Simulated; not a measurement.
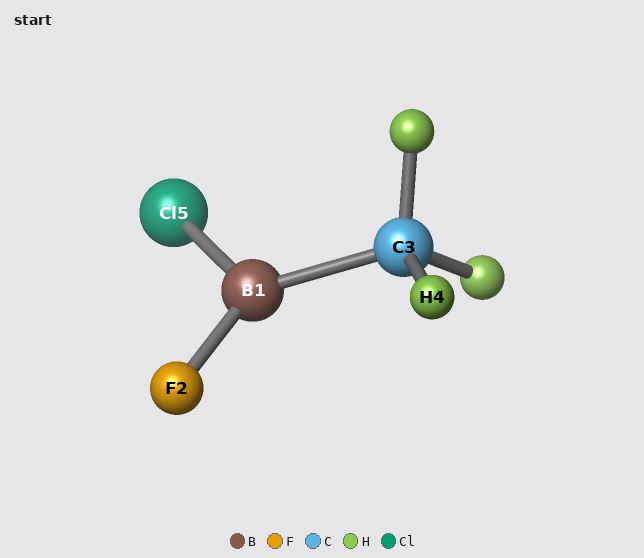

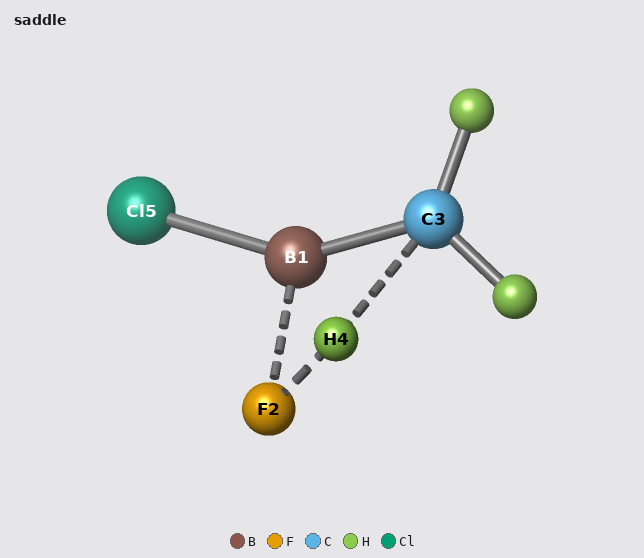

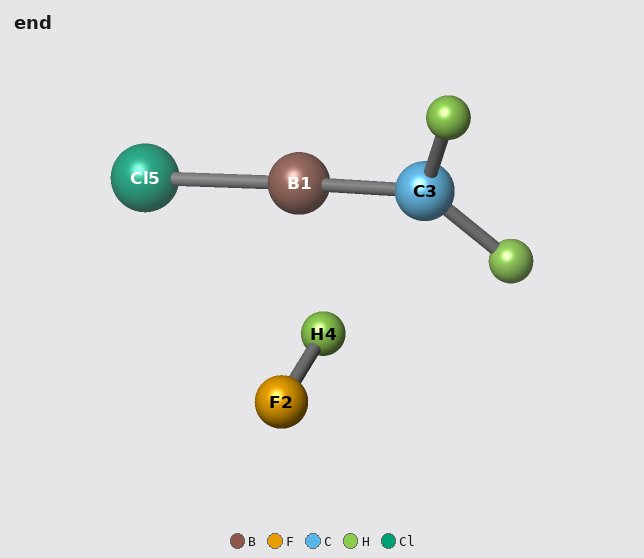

A saddle point and the two end points reached downhill from it. Broken sticks mark bonds that form or break. Charge 0, singlet. Geometries: PBE0-D4/def2-TZVP; all other levels are single points on them, and energies count from the start as drawn. Program: an electronic-structure code. In CBS estimates cores are frozen, and CCSD(T) − MP2 is taken in the smaller basis.

Which bonds form and which break from start to end?

Answer. Formed: F2–H4; broken: B1–F2, C3–H4. At the saddle point F2···H4 is 1.03 Å, B1···F2 is 1.73 Å, C3···H4 is 1.74 Å.

Give the electronic barrier and the reaction energy from start to end in eV (no zero-point energy) with CCSD(T)/CBS (MP2 limit from def2-TZVPP and def2-QZVPP plus CCSD(T) − MP2); r2SCAN-D4/def2-TZVPP; ωB97M-V/def2-SVP; ωB97X-V/def2-TZVPP; PBE-D4/def2-TZVPP.

```
                                                                    level  barrier  reaction energy
CCSD(T)/CBS (MP2 limit from def2-TZVPP and def2-QZVPP plus CCSD(T) − MP2)    4.021           +3.502
                                                     r2SCAN-D4/def2-TZVPP    3.901           +3.554
                                                         ωB97M-V/def2-SVP    4.023           +3.960
                                                       ωB97X-V/def2-TZVPP    4.074           +3.652
                                                        PBE-D4/def2-TZVPP    3.679           +3.362
```

Wall-clock times with 7 atoms in the input, where recorded: PBE-D4/def2-TZVPP (3 runs), 2.1 to 2.2 s each; r2SCAN-D4/def2-TZVPP (3 runs), 3.4 to 4.2 s each; wB97M-V/def2-SVP (3 runs), 3.8 to 4.8 s each; wB97X-V/def2-TZVPP (3 runs), 7.5 to 8 s each. They ran on 2 threads of Intel Xeon Platinum 8259CL. The times give a sense of scale, and aren't a controlled comparison. The hosts were shared, so the times are rough. The program was a development build.
